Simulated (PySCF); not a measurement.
**Excited-state calculation, with input and output: C₄H₈AlNS**

The run: excited-state calculation of C₄H₈AlNS. Method and program: TDDFT PBE0/def2-SVPD, vertical, gas phase, core orbitals frozen in the response (PySCF 2.14.0).

The geometry comes from this level: GFN2-xTB. It belongs to a series of runs on one base structure; here: PBE0/def2-SVPD; 1 states; grid level 3; conv 1e-07.

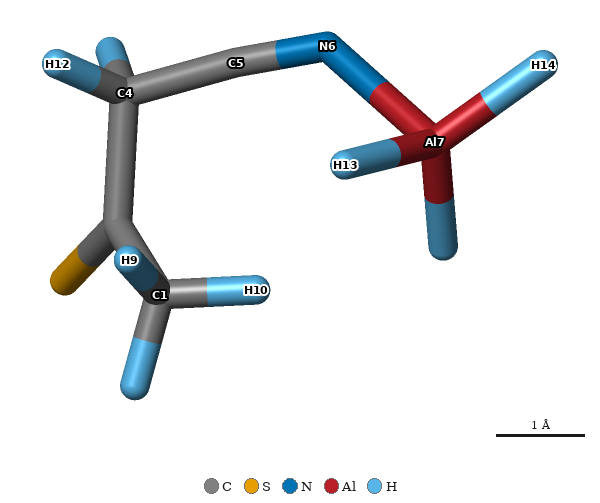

Fig. 1: The input geometry (stick view, seen at a tilt; atoms are numbered from 1 in the order of the input). Sticks mark near contacts. Bond lengths as drawn: Al–H 1.55 to 1.59 Å, Al–N 2.00 Å, C–C 1.42 to 1.53 Å, C–H 1.09 to 1.10 Å, C–N 1.15 Å and C–S 1.62 Å.

### Input file
```
{"job": {"kind": "uv", "xc": "PBE0", "basis": "def2-SVPD", "nstates": 1, "ntriplets": 5, "tda": false, "scf": {"conv": 1e-07}, "grid": 3}, "charge": 0, "multiplicity": 1}
C     -1.151870    -0.994859    -0.456921
C     -1.726096     0.286413    -0.004961
S     -3.088126     0.935805    -0.587567
C     -0.957740     1.028159     1.087182
C      0.429089     1.024504     0.770178
N      1.525633     0.973278     0.429130
Al     2.540366    -0.325926    -0.701145
H     -1.861999    -1.540876    -1.072485
H     -0.830846    -1.611360     0.382923
H     -0.249606    -0.802717    -1.056627
H     -1.329348     2.052230     1.182674
H     -1.107022     0.513432     2.043396
H      2.160520    -1.603394     0.145357
H      4.006158     0.186600    -0.712154
H      1.636473    -0.113299    -1.987858
```

The first line tells a small driver script what to run in PySCF; the rest is the geometry in Å.

Machine: 1 CPU thread, shared host.

Launch command:
```bash
OMP_NUM_THREADS=1 python <driver script> task.json out
```

### The program's output
```
final grid: 186904 points
cycle   1  E = -851.6211256941  dE =  7.123e-01  |g| = 5.269e-01  |ddm| = 5.832e+00
cycle   2  E = -851.3375040217  dE =  2.836e-01  |g| = 1.233e+00  |ddm| = 2.796e+00
cycle   3  E = -851.7017346138  dE = -3.642e-01  |g| = 1.070e-01  |ddm| = 1.987e+00
cycle   4  E = -851.7043330710  dE = -2.598e-03  |g| = 4.569e-02  |ddm| = 2.714e-01
cycle   5  E = -851.7047965213  dE = -4.635e-04  |g| = 1.388e-02  |ddm| = 8.114e-02
cycle   6  E = -851.7048397520  dE = -4.323e-05  |g| = 5.250e-03  |ddm| = 3.118e-02
cycle   7  E = -851.7048469719  dE = -7.220e-06  |g| = 1.026e-03  |ddm| = 9.157e-03
cycle   8  E = -851.7048472503  dE = -2.784e-07  |g| = 2.082e-04  |ddm| = 2.368e-03
cycle   9  E = -851.7048472626  dE = -1.225e-08  |g| = 6.941e-05  |ddm| = 8.105e-04
converged SCF energy = -851.7048472626

Static polarisability (au): isotropic 108.540, principal 85.597 93.361 146.663

Singlet excitations
state   eV       nm        f      main configurations
  1   2.5283    490.4   0.00021   H->L 0.92

Triplet excitations (Tamm-Dancoff, eV): 2.0254 3.1853 3.6069 3.7522 4.6661
```

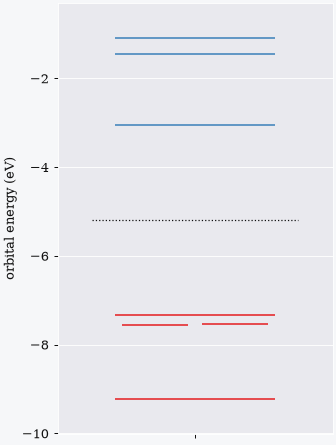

Fig. 2: Orbital energies near the frontier; the dotted line parts filled from empty levels, and levels within 0.02 eV of each other stand side by side. Highest filled −7.33 eV, lowest empty −3.06 eV, 4.27 eV apart.

### Summary

- outcome: converged
- total energy: −851.704847 hartree
- HOMO: −7.33 eV
- LUMO: −3.06 eV
- dipole moment: 5.22 D
- mean polarisability: 108.54 a.u.
- lowest singlet excitation: 2.53 eV
- wall time: 32 s
- peak memory: 0.82 GiB

Settings chosen away from the usual ones: PBE0/def2-SVPD; 1 states; grid level 3; conv 1e-07.

Hardware: one thread of Arm Neoverse V2. The machine was shared with other jobs.
